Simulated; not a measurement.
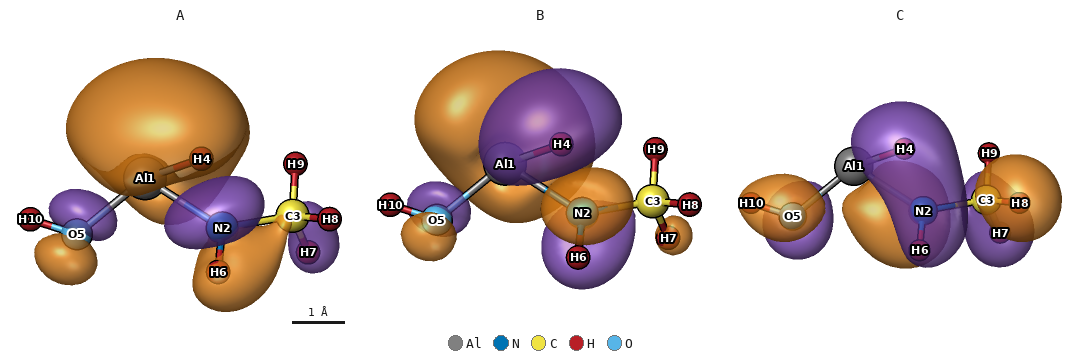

CH$_{6}$AlNO. Three frontier orbitals at ±0.08 Å⁻³ᐟ² (orange and purple are the two phases), in no order.

A transition-state structure; geometry: PBE0-D4/def2-TZVP.

The calculation used RKS PBE0-D4/def2-TZVPP.

The calculation's input:

```
crystal:
  periodic: [false, false, false]
  atoms:
    - {symbol: Al, position_ang: [-0.866202, -0.970209, -0.752825]}
    - {symbol: N, position_ang: [0.429372, 0.042506, 0.169896]}
    - {symbol: C, position_ang: [0.121055, 1.137704, 1.070123]}
    - {symbol: H, position_ang: [-0.274666, -1.146478, 0.816027]}
    - {symbol: O, position_ang: [-0.248712, -1.342319, -2.304917]}
    - {symbol: H, position_ang: [1.425225, -0.007360, -0.043257]}
    - {symbol: H, position_ang: [0.216607, 2.107129, 0.573644]}
    - {symbol: H, position_ang: [0.762520, 1.139273, 1.955542]}
    - {symbol: H, position_ang: [-0.921573, 1.036769, 1.395178]}
    - {symbol: H, position_ang: [-0.643626, -1.996915, -2.879411]}
basis:
  gaussian: {orbitals: def2-TZVPP}
hamiltonian: {xc: pbe0, dispersion: d4}
output: {orbitals: {seedname: orbitals}}
```

Launched as:

```sh
dft run in.yaml --threads 4 --pin off --events-out ev --progress --plain --max-ram 9574MiB
```

Question: Order the three orbitals by energy and name them.

Answer: C is the HOMO−1 (−8.45 eV). By Hirshfeld shares it lies mainly on N2 (about 40 %), O5 (about 10 %), C3 (about 10 %), H4 (about 10 %), Al1 (about 10 %) and H8 (about 5 %). A is the HOMO (−5.29 eV). It lies mainly on Al1 (about 55 %), N2 (about 20 %) and H4 (about 10 %). B is the LUMO (−1.53 eV). It lies mainly on Al1 (about 55 %), H4 (about 20 %) and N2 (about 15 %).

Question: What is the HOMO–LUMO gap?

Answer: 3.76 eV between the orbital energies.

A run of the PBE0-D4/def2-TZVPP calculation behind this (10 atoms in its input) needed 6 s of wall time on 4 threads of Intel Xeon at 2.5 GHz. The host was shared, and the program was a development build.
